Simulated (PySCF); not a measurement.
# C3H4FGaO: core binding energies at several levels of theory

Aim: compute the core binding energies of C3H4FGaO (`C#[C][Ga]([F])[O]C`) at several levels, and see how far they spread and what each costs.

Programs: PySCF 2.14.0, with density-fitted response routines of our own. Each step states its level of theory. These are calculated values for one molecule in the gas phase, unless marked as measured. Atoms count from 0, in the outputs and in this text.

## Step 1: The starting structure

10 atoms, charge 0, multiplicity 1; geometry from: GFN2-xTB. The atoms were then displaced at random by about 0.01 Å, so the start is not that level's minimum.

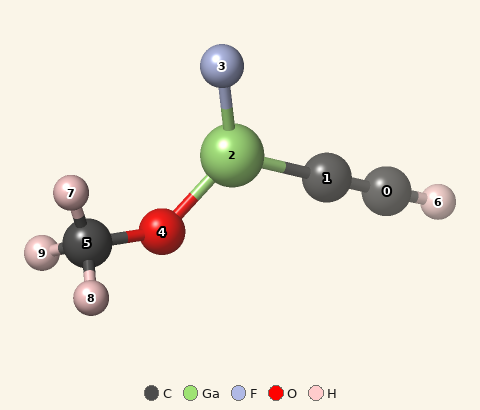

The starting geometry (carbon dark grey, gallium green, fluorine light blue, oxygen red, hydrogen pink), atoms numbered.

## Step 2: Geometry optimisation at PBE0-D3(BJ)/def2-SVP

Job settings and geometry (Å):

```
{"job": {"xc": "PBE0", "basis": "def2-SVP", "d3": "d3bj", "grid": 1, "shake": 0.01, "kind": "geom"}, "charge": 0, "multiplicity": 1}
C      3.325880     0.512690    -0.506380
C      2.101980     0.577210    -0.416710
Ga     0.158560     0.683680    -0.284790
F     -0.723040     1.928880    -1.092270
O     -0.576210    -0.539930     0.704630
C     -1.899380    -0.845570     1.106250
H      4.366260     0.485700    -0.585610
H     -2.614580    -0.137770     0.705700
H     -1.947850    -0.830690     2.219700
H     -2.141170    -1.855130     0.757200
```

On the command line:

```sh
$ OMP_NUM_THREADS=1 python probes_run.py task.json out
```

The driver reads the jobs from task.json and runs them one after another.

Standard output:

```text
step   0  E = -2215.59498691  max force = 0.051382
step   1  E = -2215.59974328  max force = 0.012136
step   2  E = -2215.60047882  max force = 0.002888
step   3  E = -2215.60079444  max force = 0.001973
step   4  E = -2215.60096214  max force = 0.003333
step   5  E = -2215.60098822  max force = 0.001704
step   6  E = -2215.60099644  max force = 0.000329
optimisation converged
```

Run time: 45 s. Hardware: 1 thread of Arm Neoverse V1, shared host; peak memory 0.5 GiB.

Along the way:

```tsv
step	energy from step 0 (eV)	largest force component (eV/Å)
0	0.0000	2.6422
1	-0.1294	0.6241
2	-0.1494	0.1485
3	-0.1580	0.1015
4	-0.1626	0.1714
5	-0.1633	0.0876
6	-0.1635	0.0169
```

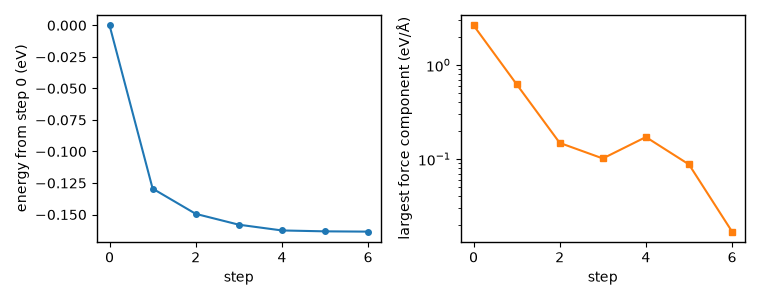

Energy and largest force along the relaxation.

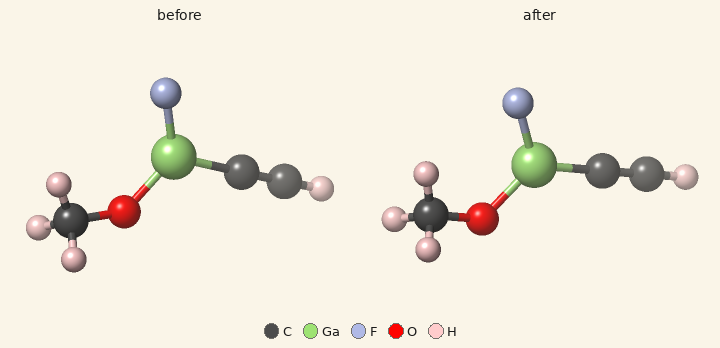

Before and after, at one scale.

Close pairs (by a distance rule), those that changed most:

```tsv
bond	before (Å)	after (Å)	change (Å)
C1–Ga2	1.951	1.883	-0.068
C0–H6	1.044	1.076	+0.033
Ga2–F3	1.726	1.751	+0.024
Ga2–O4	1.737	1.760	+0.024
C5–H7	1.083	1.104	+0.021
O4–C5	1.416	1.403	-0.013
C0–C1	1.229	1.217	-0.012
C5–H8	1.115	1.104	-0.011
```

The end geometry stands in the next job.

```tsv
at the end point	value
point group (found at 0.08 Å tolerance)	Cs
rotational constants (GHz, main isotopes)	5.200, 1.612, 1.240
dipole moment (D)	1.28
```

## Step 3: Core-electron binding energies: SCAN, X2C

Job settings and geometry (Å):

```
{"job": {"kind": "xps"}, "charge": 0, "multiplicity": 1}
C      3.349311     0.607683    -0.577211
C      2.147757     0.555587    -0.392438
Ga     0.285312     0.485706    -0.125102
F     -0.779258     1.650188    -0.883506
O     -0.528808    -0.715785     0.871211
C     -1.916785    -0.788337     1.065421
H      4.412233     0.651012    -0.741033
H     -2.472197     0.011603     0.545116
H     -2.149228    -0.719763     2.142297
H     -2.297958    -1.758838     0.702919
```

With the program's defaults for keys left out, this is: delta-SCF UKS SCAN, pcX-2 on the ionised atom, pcseg-1 elsewhere, spin-free X2C.

Standard output:

```text
ground state, core basis on atom 0 (C), 148 functions
  cycle   1  E = -2231.33227251  |g| = 9.33e-01
  cycle   2  E = -2230.58678322  |g| = 2.10e+00
  cycle   3  E = -2231.48029966  |g| = 3.64e-01
  cycle   4  E = -2231.51003840  |g| = 1.24e-01
  cycle   5  E = -2231.51169268  |g| = 7.19e-02
  cycle   6  E = -2231.51275460  |g| = 1.68e-02
  cycle   7  E = -2231.51278595  |g| = 1.34e-02
  cycle   8  E = -2231.51283276  |g| = 1.35e-03
  cycle   9  E = -2231.51283303  |g| = 3.64e-04
  E(ground) = -2231.77379839 Eh
hole in C 1s of atom 0
  cycle   1  E = -2220.23776719  |g| = 1.50e+00
  cycle   2  E = -2214.48644697  |g| = 2.75e+00
  cycle   3  E = -2219.77218569  |g| = 1.38e+00
  cycle   4  E = -2220.59850738  |g| = 6.28e-01
  cycle   5  E = -2220.71180859  |g| = 4.63e-01
  cycle   6  E = -2220.79485084  |g| = 1.61e-01
  cycle   7  E = -2220.81290269  |g| = 7.03e-02
  cycle   8  E = -2220.81481074  |g| = 3.01e-02
  cycle   9  E = -2220.81542007  |g| = 1.50e-02
  cycle  10  E = -2220.81566991  |g| = 8.60e-03
  cycle  11  E = -2220.81591356  |g| = 4.52e-03
  cycle  12  E = -2220.81597302  |g| = 3.10e-03
  cycle  13  E = -2220.81598139  |g| = 1.75e-03
  cycle  14  E = -2220.81598144  |g| = 2.90e-04
  E(ion) = -2221.07561232 Eh   <S^2> = 0.8721   hole on atom = 1.000   binding energy = 291.112 eV
ground state, core basis on atom 1 (C), 148 functions
  cycle   1  E = -2231.51425303  |g| = 6.47e-02
  cycle   2  E = -2231.51224409  |g| = 9.25e-02
  cycle   3  E = -2231.51381282  |g| = 5.12e-02
  cycle   4  E = -2231.51452676  |g| = 5.12e-03
  cycle   5  E = -2231.51453006  |g| = 1.69e-03
  cycle   6  E = -2231.51452664  |g| = 2.89e-04
  E(ground) = -2231.77519292 Eh
hole in C 1s of atom 1
  cycle   1  E = -2220.24828586  |g| = 1.51e+00
  cycle   2  E = -2213.94203852  |g| = 2.82e+00
  cycle   3  E = -2219.67039673  |g| = 1.38e+00
  cycle   4  E = -2220.72339891  |g| = 4.23e-01
  cycle   5  E = -2220.74182282  |g| = 4.13e-01
  cycle   6  E = -2220.81977579  |g| = 1.03e-01
  cycle   7  E = -2220.82549799  |g| = 3.79e-02
  cycle   8  E = -2220.82626503  |g| = 1.80e-02
  cycle   9  E = -2220.82658030  |g| = 1.68e-02
  cycle  10  E = -2220.82685539  |g| = 7.62e-03
  cycle  11  E = -2220.82701545  |g| = 3.94e-03
  cycle  12  E = -2220.82705038  |g| = 1.50e-03
  cycle  13  E = -2220.82705425  |g| = 4.10e-04
  E(ion) = -2221.08653308 Eh   <S^2> = 0.8662   hole on atom = 1.000   binding energy = 290.853 eV
ground state, core basis on atom 3 (F), 148 functions
  cycle   1  E = -2231.55139236  |g| = 1.26e-01
  cycle   2  E = -2231.54950669  |g| = 1.22e-01
  cycle   3  E = -2231.55045043  |g| = 8.85e-02
  cycle   4  E = -2231.55167963  |g| = 2.76e-02
  cycle   5  E = -2231.55185988  |g| = 3.93e-03
  cycle   6  E = -2231.55186540  |g| = 1.72e-03
  cycle   7  E = -2231.55186344  |g| = 2.56e-04
  E(ground) = -2231.81410916 Eh
hole in F 1s of atom 3
  cycle   1  E = -2205.23686557  |g| = 2.59e+00
  cycle   2  E = -2204.98465252  |g| = 2.23e+00
  cycle   3  E = -2205.85962235  |g| = 7.83e-01
  cycle   4  E = -2205.78256143  |g| = 8.83e-01
  cycle   5  E = -2206.13889119  |g| = 1.23e-01
  cycle   6  E = -2206.14377616  |g| = 9.15e-02
  cycle   7  E = -2206.14769744  |g| = 5.17e-02
  cycle   8  E = -2206.14909381  |g| = 9.99e-03
  cycle   9  E = -2206.14914279  |g| = 1.33e-03
  cycle  10  E = -2206.14914455  |g| = 4.29e-04
  E(ion) = -2206.41842594 Eh   <S^2> = 0.7572   hole on atom = 1.000   binding energy = 691.052 eV
ground state, core basis on atom 4 (O), 148 functions
  cycle   1  E = -2231.53879632  |g| = 1.41e-01
  cycle   2  E = -2231.53011662  |g| = 2.46e-01
  cycle   3  E = -2231.54031145  |g| = 4.91e-02
  cycle   4  E = -2231.54058063  |g| = 3.16e-02
  cycle   5  E = -2231.54075833  |g| = 3.36e-03
  cycle   6  E = -2231.54075763  |g| = 2.57e-03
  cycle   7  E = -2231.54076258  |g| = 2.84e-04
  E(ground) = -2231.79837150 Eh
hole in O 1s of atom 4
  cycle   1  E = -2210.92994528  |g| = 2.23e+00
  cycle   2  E = -2210.03282602  |g| = 2.40e+00
  cycle   3  E = -2211.58619006  |g| = 6.32e-01
  cycle   4  E = -2211.52514560  |g| = 6.76e-01
  cycle   5  E = -2211.75320115  |g| = 1.89e-01
  cycle   6  E = -2211.77052120  |g| = 6.77e-02
  cycle   7  E = -2211.77257475  |g| = 2.75e-02
  cycle   8  E = -2211.77284859  |g| = 1.00e-02
  cycle   9  E = -2211.77290010  |g| = 1.45e-03
  cycle  10  E = -2211.77290299  |g| = 7.02e-04
  cycle  11  E = -2211.77290116  |g| = 2.23e-04
  E(ion) = -2212.03133717 Eh   <S^2> = 0.7629   hole on atom = 1.000   binding energy = 537.888 eV
ground state, core basis on atom 5 (C), 148 functions
  cycle   1  E = -2231.50843439  |g| = 1.07e-01
  cycle   2  E = -2231.50145263  |g| = 2.08e-01
  cycle   3  E = -2231.50991931  |g| = 2.42e-02
  cycle   4  E = -2231.50997043  |g| = 1.81e-02
  cycle   5  E = -2231.51003667  |g| = 3.55e-03
  cycle   6  E = -2231.51003968  |g| = 2.12e-03
  cycle   7  E = -2231.51003998  |g| = 1.68e-04
  E(ground) = -2231.76962819 Eh
hole in C 1s of atom 5
  cycle   1  E = -2220.21726786  |g| = 1.50e+00
  cycle   2  E = -2217.30251655  |g| = 2.44e+00
  cycle   3  E = -2218.41627424  |g| = 1.96e+00
  cycle   4  E = -2220.69459622  |g| = 4.15e-01
  cycle   5  E = -2220.72721753  |g| = 3.08e-01
  cycle   6  E = -2220.76389572  |g| = 8.30e-02
  cycle   7  E = -2220.76683990  |g| = 4.04e-02
  cycle   8  E = -2220.76728259  |g| = 1.89e-02
  cycle   9  E = -2220.76742153  |g| = 8.28e-03
  cycle  10  E = -2220.76745100  |g| = 4.49e-03
  cycle  11  E = -2220.76746098  |g| = 1.10e-03
  cycle  12  E = -2220.76746550  |g| = 3.85e-04
  E(ion) = -2221.02668792 Eh   <S^2> = 0.7714   hole on atom = 1.000   binding energy = 292.330 eV
```

It took 27 s on 1 thread of Arm Neoverse V1, shared host; peak memory 0.47 GiB.

The holes in one table. −ε is the ground-state orbital energy:

```tsv
hole	stands for	environment	ΔSCF (eV)	−ε (eV)	⟨S²⟩
C1s on C0	C0	terminal alkyne carbon	291.11 (doubtful)	274.4	0.872
C1s on C1	C1	alkyne carbon	290.85 (doubtful)	274.2	0.866
F1s on F3	F3	fluorine bonded to Ga	691.05	665.6	0.757
O1s on O4	O4	oxygen bonded to C, Ga	537.89	516.8	0.763
C1s on C5	C5	methyl carbon bonded to O	292.33	274.9	0.771
```

Doubtful: the ion did not converge, its hole moved, or its ⟨S²⟩ is well above 0.75.

## Step 4: X-ray photoelectron lines: B3LYP, X2C

Same as in step 3 but for these lines:

```diff
@@ -1,2 +1,2 @@
-{"job": {"kind": "xps"}, "charge": 0, "multiplicity": 1}
+{"job": {"kind": "xps", "xc": "B3LYP"}, "charge": 0, "multiplicity": 1}
 C      3.349311     0.607683    -0.577211
```

Level: delta-SCF UKS B3LYP, pcX-2 on the ionised atom, pcseg-1 elsewhere, spin-free X2C.

Standard output:

```text
ground state, core basis on atom 0 (C), 148 functions
  cycle   1  E = -2231.58398862  |g| = 9.22e-01
  cycle   2  E = -2231.08575966  |g| = 1.84e+00
  cycle   3  E = -2231.74378888  |g| = 2.37e-01
  cycle   4  E = -2231.75503197  |g| = 1.02e-01
  cycle   5  E = -2231.75660102  |g| = 4.35e-02
  cycle   6  E = -2231.75701024  |g| = 1.19e-02
  cycle   7  E = -2231.75703730  |g| = 6.07e-03
  cycle   8  E = -2231.75704656  |g| = 4.19e-04
  E(ground) = -2231.76066134 Eh
hole in C 1s of atom 0
  cycle   1  E = -2220.48478648  |g| = 1.51e+00
  cycle   2  E = -2214.88794122  |g| = 2.78e+00
  cycle   3  E = -2220.21168606  |g| = 1.27e+00
  cycle   4  E = -2220.89289688  |g| = 5.45e-01
  cycle   5  E = -2220.99569143  |g| = 3.48e-01
  cycle   6  E = -2221.04645465  |g| = 9.41e-02
  cycle   7  E = -2221.04944845  |g| = 6.15e-02
  cycle   8  E = -2221.05101266  |g| = 1.68e-02
  cycle   9  E = -2221.05118080  |g| = 8.45e-03
  cycle  10  E = -2221.05122988  |g| = 3.76e-03
  cycle  11  E = -2221.05125100  |g| = 1.96e-03
  cycle  12  E = -2221.05126618  |g| = 8.23e-04
  cycle  13  E = -2221.05126804  |g| = 2.80e-04
  E(ion) = -2221.05488111 Eh   <S^2> = 0.7895   hole on atom = 1.000   binding energy = 291.319 eV
ground state, core basis on atom 1 (C), 148 functions
  cycle   1  E = -2231.75815500  |g| = 4.60e-02
  cycle   2  E = -2231.75759109  |g| = 5.20e-02
  cycle   3  E = -2231.75800726  |g| = 3.27e-02
  cycle   4  E = -2231.75827811  |g| = 3.36e-03
  cycle   5  E = -2231.75828405  |g| = 2.83e-04
  E(ground) = -2231.76185624 Eh
hole in C 1s of atom 1
  cycle   1  E = -2220.49639810  |g| = 1.51e+00
  cycle   2  E = -2214.66570451  |g| = 2.90e+00
  cycle   3  E = -2220.28672281  |g| = 1.17e+00
  cycle   4  E = -2220.95866587  |g| = 4.73e-01
  cycle   5  E = -2221.03461963  |g| = 2.52e-01
  cycle   6  E = -2221.06023026  |g| = 8.35e-02
  cycle   7  E = -2221.06311429  |g| = 3.11e-02
  cycle   8  E = -2221.06353645  |g| = 8.69e-03
  cycle   9  E = -2221.06362410  |g| = 4.20e-03
  cycle  10  E = -2221.06365706  |g| = 2.81e-03
  cycle  11  E = -2221.06367052  |g| = 2.26e-03
  cycle  12  E = -2221.06368050  |g| = 6.92e-04
  cycle  13  E = -2221.06368067  |g| = 1.44e-04
  E(ion) = -2221.06725346 Eh   <S^2> = 0.7875   hole on atom = 1.000   binding energy = 291.015 eV
ground state, core basis on atom 3 (F), 148 functions
  cycle   1  E = -2231.80301330  |g| = 8.66e-02
  cycle   2  E = -2231.80236139  |g| = 7.42e-02
  cycle   3  E = -2231.80278263  |g| = 5.22e-02
  cycle   4  E = -2231.80323414  |g| = 1.38e-02
  cycle   5  E = -2231.80328326  |g| = 2.40e-03
  cycle   6  E = -2231.80328362  |g| = 6.35e-04
  cycle   7  E = -2231.80328358  |g| = 1.85e-04
  E(ground) = -2231.80614319 Eh
hole in F 1s of atom 3
  cycle   1  E = -2205.49890980  |g| = 2.61e+00
  cycle   2  E = -2205.47195569  |g| = 2.15e+00
  cycle   3  E = -2206.30993071  |g| = 5.11e-01
  cycle   4  E = -2206.21417811  |g| = 6.79e-01
  cycle   5  E = -2206.41568464  |g| = 5.89e-02
  cycle   6  E = -2206.41716957  |g| = 3.22e-02
  cycle   7  E = -2206.41775178  |g| = 1.26e-02
  cycle   8  E = -2206.41783080  |g| = 3.43e-03
  cycle   9  E = -2206.41783637  |g| = 3.82e-04
  E(ion) = -2206.42051962 Eh   <S^2> = 0.7548   hole on atom = 1.000   binding energy = 690.778 eV
ground state, core basis on atom 4 (O), 148 functions
  cycle   1  E = -2231.78303936  |g| = 8.90e-02
  cycle   2  E = -2231.78120234  |g| = 1.21e-01
  cycle   3  E = -2231.78354278  |g| = 3.10e-02
  cycle   4  E = -2231.78368447  |g| = 1.19e-02
  cycle   5  E = -2231.78371406  |g| = 1.69e-03
  cycle   6  E = -2231.78371134  |g| = 1.02e-03
  cycle   7  E = -2231.78370982  |g| = 1.03e-04
  E(ground) = -2231.78731527 Eh
hole in O 1s of atom 4
  cycle   1  E = -2211.18890678  |g| = 2.24e+00
  cycle   2  E = -2210.73055520  |g| = 2.25e+00
  cycle   3  E = -2211.96603240  |g| = 4.05e-01
  cycle   4  E = -2211.95077672  |g| = 4.08e-01
  cycle   5  E = -2212.02287875  |g| = 7.14e-02
  cycle   6  E = -2212.02486552  |g| = 3.36e-02
  cycle   7  E = -2212.02535205  |g| = 9.81e-03
  cycle   8  E = -2212.02539799  |g| = 2.01e-03
  cycle   9  E = -2212.02540041  |g| = 5.28e-04
  cycle  10  E = -2212.02540152  |g| = 2.52e-04
  E(ion) = -2212.02894065 Eh   <S^2> = 0.7576   hole on atom = 1.000   binding energy = 537.653 eV
ground state, core basis on atom 5 (C), 148 functions
  cycle   1  E = -2231.75345601  |g| = 7.35e-02
  cycle   2  E = -2231.75158577  |g| = 1.18e-01
  cycle   3  E = -2231.75408307  |g| = 1.74e-02
  cycle   4  E = -2231.75412472  |g| = 9.06e-03
  cycle   5  E = -2231.75414264  |g| = 2.22e-03
  cycle   6  E = -2231.75414461  |g| = 6.28e-04
  cycle   7  E = -2231.75414404  |g| = 2.16e-04
  E(ground) = -2231.75773363 Eh
hole in C 1s of atom 5
  cycle   1  E = -2220.46487819  |g| = 1.50e+00
  cycle   2  E = -2217.85459678  |g| = 2.42e+00
  cycle   3  E = -2220.44324769  |g| = 1.06e+00
  cycle   4  E = -2220.93259550  |g| = 4.45e-01
  cycle   5  E = -2220.99733922  |g| = 1.64e-01
  cycle   6  E = -2221.00701530  |g| = 6.62e-02
  cycle   7  E = -2221.00888499  |g| = 2.06e-02
  cycle   8  E = -2221.00901998  |g| = 4.90e-03
  cycle   9  E = -2221.00903393  |g| = 1.37e-03
  cycle  10  E = -2221.00903450  |g| = 1.52e-03
  cycle  11  E = -2221.00903568  |g| = 5.73e-04
  cycle  12  E = -2221.00903704  |g| = 9.49e-05
  E(ion) = -2221.01255189 Eh   <S^2> = 0.7610   hole on atom = 1.000   binding energy = 292.391 eV
```

Run time: 45 s. Hardware: 1 thread of Arm Neoverse V1, shared host; peak memory 0.59 GiB.

Binding energies by hole, beside the orbital energy of the ground state; the difference holds orbital relaxation and, for a density functional, its self-interaction error:

```tsv
hole	stands for	environment	ΔSCF (eV)	−ε (eV)	⟨S²⟩
C1s on C0	C0	terminal alkyne carbon	291.32	277.8	0.789
C1s on C1	C1	alkyne carbon	291.01	277.5	0.787
F1s on F3	F3	fluorine bonded to Ga	690.78	671.1	0.755
O1s on O4	O4	oxygen bonded to C, Ga	537.65	521.0	0.758
C1s on C5	C5	methyl carbon bonded to O	292.39	278.3	0.761
```

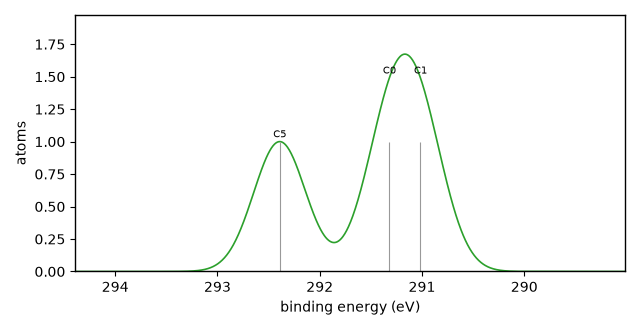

The C1s photoelectron lines, weighted by the number of atoms. Lines are broadened to a width of 0.60 eV (Gaussian).

[end of part 1 of 3]
